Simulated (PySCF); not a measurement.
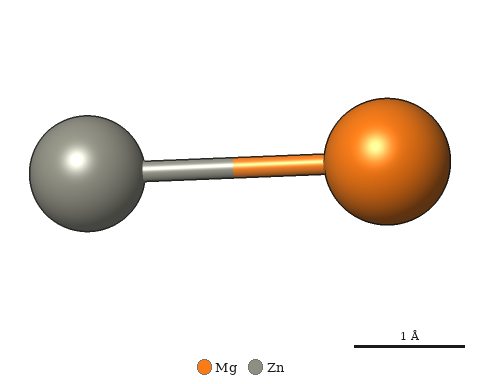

A diatomic species, drawn at its CCSD(T)/3-21G (ROHF) bond length. State: charge +1, doublet. Singly occupied orbitals: σ↑. Program: PySCF 2.14.0; non-relativistic.

Give the equilibrium distance, the harmonic wavenumber and the dissociation energy to ground-configuration atoms with CCSD(T)/3-21G (ROHF); CCSD/3-21G (ROHF); MP2/3-21G (ROHF); PBE/3-21G (UKS); PBE0/3-21G (UKS); SCS-MP2/3-21G (ROHF); wB97X/3-21G (UKS).

The species is MgZn⁺.

```tsv
level	r_e (Å)	ω_e (cm⁻¹)	D_e (eV)
CCSD(T)/3-21G (ROHF)	2.785	187	1.08
CCSD/3-21G (ROHF)	2.789	186	1.07
MP2/3-21G (ROHF)	2.766	191	1.07
PBE/3-21G (UKS)	2.545	247	1.85
PBE0/3-21G (UKS)	2.620	222	1.59
SCS-MP2/3-21G (ROHF)	2.783	187	1.04
wB97X/3-21G (UKS)	2.641	214	1.43
```
